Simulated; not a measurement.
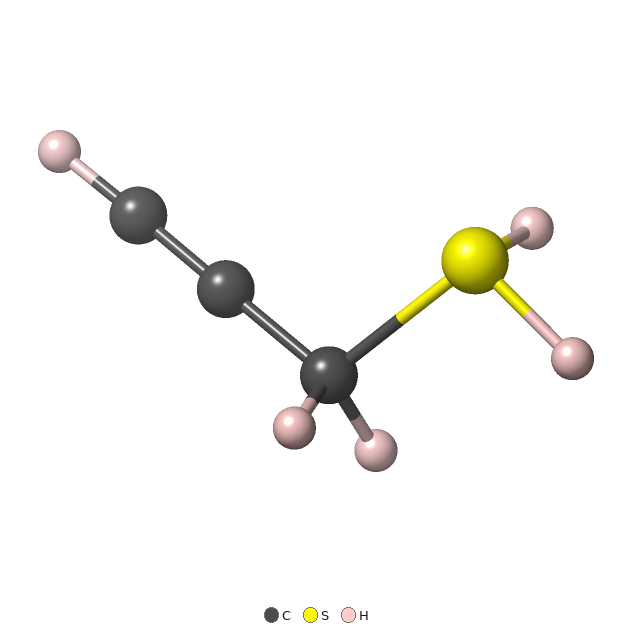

Charge +1, singlet. The computed structure is the end point of a PBE-D4/def2-SVP optimisation. No frequency run is at hand to confirm it as a minimum. Method: RKS PBE-D4/def2-SVP.

Question: What is the dispersion correction?

Answer: −13.7 kJ/mol.

The run behind this (9 atoms in its input) took 33 s of wall time on 2 threads of Arm Neoverse V1. The host was shared with other jobs. The program was a development build.
